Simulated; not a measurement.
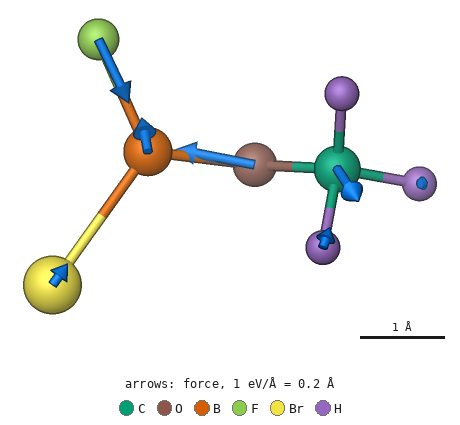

Starting geometry of CH$_{3}$BBrFO (coarse preliminary run) with the computed forces as blue arrows. A ball-and-stick model, seen face on.

The start comes from a force field.

Computed with an electronic-structure code, RKS PBE-D4/def2-SVP. Set-up: force threshold 0.03 eV/Å; at most 200 steps.

Is this structure relaxed? If not, where do the atoms go?

It isn't relaxed: the largest force vector, on the O atom, is 4.84 eV/Å. The final displacements have little in common with the starting forces (cosine between the two patterns 0.24). The energy falls by 30.3 kcal/mol in 11 accepted moves (12 points after the start). Largest force component: 4 eV/Å at the start, 0.027 eV/Å at the end. The line search rejected the trial step at point 8 of the run, counted from 0. The F atom moves most after the best rigid fit: 0.90 Å. Largest moves by element: F 0.90 Å, O 0.87 Å, H 0.71 Å, Br 0.50 Å, B 0.21 Å, C 0.14 Å. Among the contacts that change: B–F 1.479 → 1.331 Å, B–O 1.458 → 1.343 Å, C–H 1.178 → 1.110 Å, C–O 1.356 → 1.420 Å. Among the angles between lasting bonds that change: C–O–B 108.5° → 127.1°, H–C–H 104.0° → 109.5°, O–C–H 113.9° → 109.1°. Among other motions, groups turn about B–O by about 90°, C–O by about 50°. Cost: 16 s on 4 threads of Arm Neoverse V1 (shared host).
